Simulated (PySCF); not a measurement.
## Atomic calculation, with input and output: Zr⁻

- system: Zr⁻, configuration 1s2 2s2 2p6 3s2 3p6 3d10 4s2 4p6 4d3 5s2, multiplicity 4.
- method: unrestricted HF, aug-cc-pwCVDZ-PP with ECP28, scalar-relativistic core potential (PySCF)

**Input file**
```python
from pyscf import gto, scf, dft, mp, cc
mol = gto.M(atom="Zr 0 0 0", charge=-1, spin=3, symmetry="D2h",
            basis="aug-cc-pwCVDZ-PP",
            ecp="aug-cc-pwCVDZ-PP")
mf = scf.UHF(mol)
mf.irrep_nelec = {'Ag': (2, 2), 'B1g': (1, 0), 'B2g': (1, 0), 'B3g': (1, 0), 'B1u': (1, 1), 'B2u': (1, 1), 'B3u': (1, 1)}
mf.kernel()
```

The script is an equivalent of what the driver set up; the driver started from orbitals of its own, so the log can be shorter than this script's would be, and it computed the properties (radii, ⟨L²⟩, response) afterwards. It held the occupations shell by shell, which the script's counts by irreducible representation don't always enforce.

**Log (extracts)**
```
damping factor = 0
level_shift factor = 0
DIIS = <class 'pyscf.scf.diis.CDIIS'>
diis_start_cycle = 1
diis_space = 10
diis_damp = 0
SCF conv_tol = 1e-09
SCF conv_tol_grad = None
number electrons alpha = 8  beta = 5
cycle= 1 E= -46.2964546680132  delta_E= -0.00452  |g|= 0.0219  |ddm|= 0.0439
cycle= 2 E= -46.2966668784472  delta_E= -0.000212  |g|= 0.00529  |ddm|= 0.0109
cycle= 3 E= -46.296682541205  delta_E= -1.57e-05  |g|= 0.000605  |ddm|= 0.0109
cycle= 4 E= -46.2966834755311  delta_E= -9.34e-07  |g|= 0.000351  |ddm|= 0.00575
cycle= 5 E= -46.2966838341965  delta_E= -3.59e-07  |g|= 6.14e-05  |ddm|= 0.00457
cycle= 6 E= -46.296683867358  delta_E= -3.32e-08  |g|= 1.73e-05  |ddm|= 0.00257
cycle= 7 E= -46.2966838718082  delta_E= -4.45e-09  |g|= 9.73e-06  |ddm|= 0.00117
cycle= 8 E= -46.296683873756  delta_E= -1.95e-09  |g|= 2.13e-06  |ddm|= 0.00106
cycle= 9 E= -46.2966838738181  delta_E= -6.21e-11  |g|= 1.66e-07  |ddm|= 0.000151
converged SCF energy = -46.2966838738181  <S^2> = 4.126435  2S+1 = 4.1839861
```

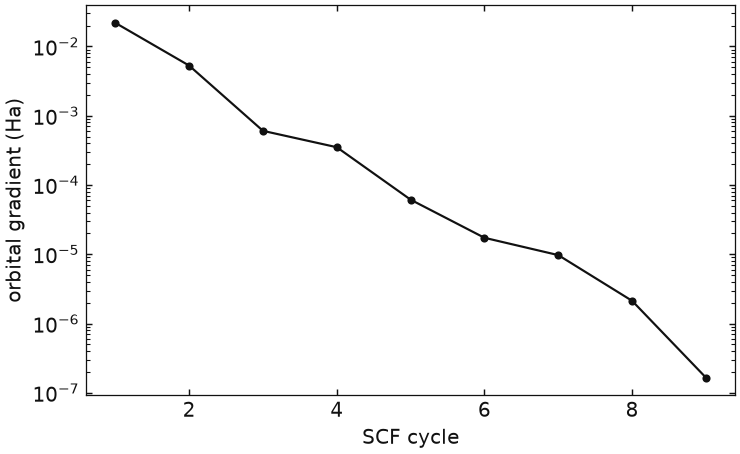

Figure 1. Convergence: orbital gradient against the SCF cycle. The residual falls at every step. It goes from 0.022 to 1.7×10⁻⁷ in 9 steps.

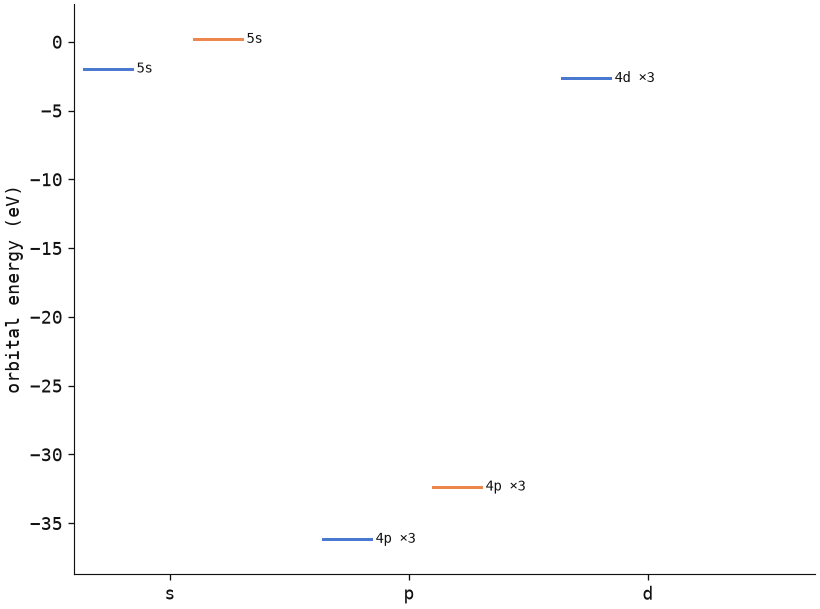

Figure 2. Orbital energies of the mean field, from the top down to −36.2 eV, by angular momentum, α spin at the left of each column and β at the right; ×n counts the orbitals under one label. The highest filled orbital is 5s β at 0.179 eV, the lowest empty one p β at 2.68 eV. A filled level above zero isn't a property of the atom (see the remarks).

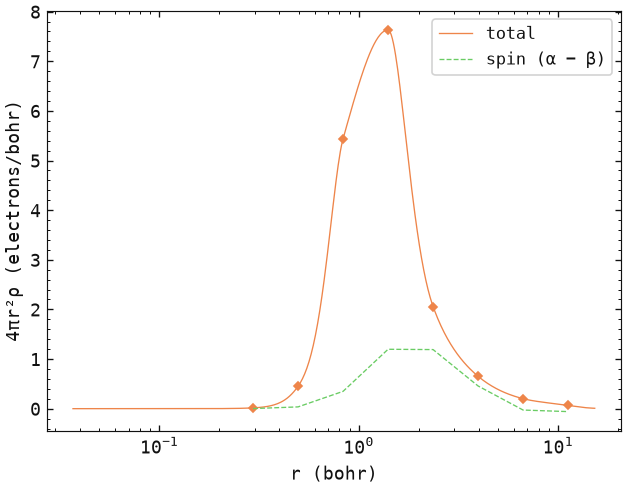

Figure 3. Spherically averaged radial density 4πr²ρ of the mean field (valence electrons alone, under a core potential) and its spin part; markers are the stored points, which are sparse, and the line is a monotone interpolation between them. The largest stored value is 7.63 electrons/bohr at r = 1.4 bohr. Root-mean-square radii of the shells: 4s 1.31, 4p 1.49, 4d 2.70, 5s 6.71 bohr. That of 5s is set by the basis, since the level lies above zero.

**Key numbers**

- outcome: converged; a filled orbital lies above zero
- total energy (valence electrons, under a core potential): −46.296684 hartree
- ⟨S²⟩: 4.126
- ⟨L²⟩: 12.05
- SCF iterations: 9
- hardware: 1 CPU thread, shared host
- CPU time: 1.7 s (integrals apart)

**Remarks**

The highest filled orbital (5s, 0.179 eV) lies above zero. Hartree–Fock in this basis doesn't bind the extra electron, and only the finite basis holds it.
